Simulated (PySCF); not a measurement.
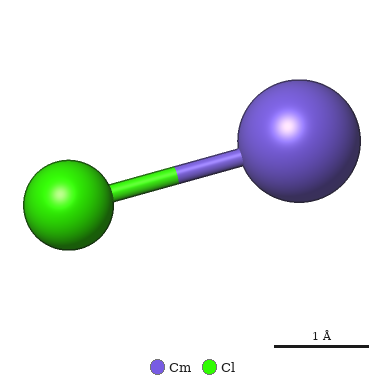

A diatomic species, drawn at its HF/ANO-RCC-VDZP (ROHF) bond length. Charge 0, octet. Singly occupied orbitals: π↑↑ δ↑↑ φ↑↑ σ↑. Program: PySCF 2.14.0; spin-free X2C-1e, Gaussian nucleus.

Give the equilibrium distance, the harmonic wavenumber and the dissociation energy to ground-configuration atoms with BHandHLYP/ANO-RCC-VDZP (UKS); HF/ANO-RCC-VDZP (ROHF); PBE0/ANO-RCC-VDZP (UKS); SCS-MP2/ANO-RCC-VDZP (ROHF).

The species is CmCl.

```csv
level,r_e (Å),ω_e (cm⁻¹),D_e (eV)
BHandHLYP/ANO-RCC-VDZP (UKS),2.511,312,4.81
HF/ANO-RCC-VDZP (ROHF),2.576,294,3.90
PBE0/ANO-RCC-VDZP (UKS),2.474,320,5.11
SCS-MP2/ANO-RCC-VDZP (ROHF),2.493,319,5.00
```
